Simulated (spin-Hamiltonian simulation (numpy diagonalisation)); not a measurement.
# A spin-3/2 vacancy at 3.5 and 9.8 GHz

Powder spectra of a vacancy with spin 3/2, simulated with one spin Hamiltonian at two microwave frequencies and drawn against g in place of the field. Parameters: spin S = 3/2; g = 2.0023; D = 46.2 MHz; A⊥(¹³C) = 81.5 MHz and A∥(¹³C) = 116 MHz for the 1.1 % of C atoms that are ¹³C. The lines are 1.5 mT wide (peak to peak).

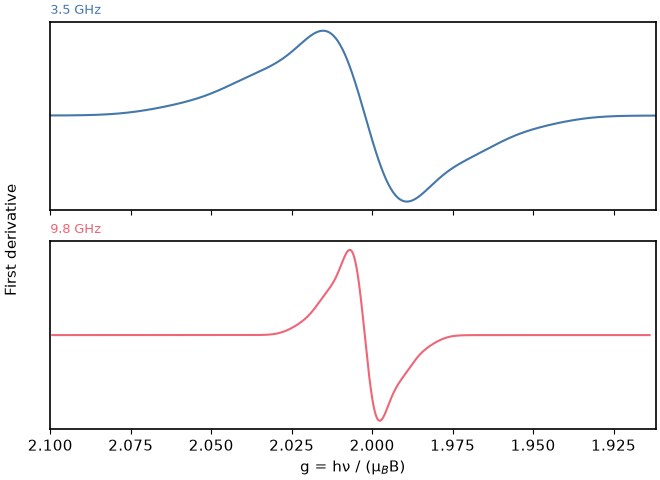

With the field along z, the zero-field splitting spreads the three transitions over 6.6 mT at every frequency. On the g scale this interval shrinks as the frequency grows, and the spectrum draws together. Only 1.1 % of C atoms are ¹³C, so the hyperfine coupling hardly shows.
